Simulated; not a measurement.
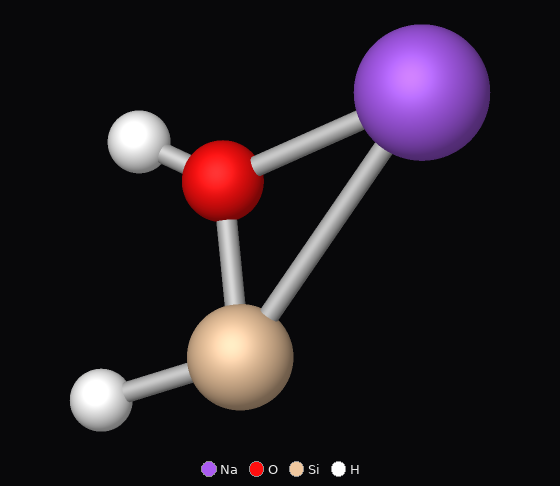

State: charge +1, singlet. Computed geometry: PBE0-D4/def2-TZVP optimisation. No frequency run is at hand to confirm it as a minimum. Method: RKS PBE0-D4/def2-TZVPP.

What does the calculation give?

The species is H₂NaOSi⁺.
- HOMO energy (Kohn–Sham orbital): −11.25 eV
- LUMO energy (Kohn–Sham orbital): −6.51 eV
- HOMO–LUMO gap: 4.73 eV

The PBE0-D4/def2-TZVPP run behind this (5 atoms in its input) needed 2.4 s on 2 threads of Arm Neoverse N1. The host was shared, so the time is rough. The program was a development build.
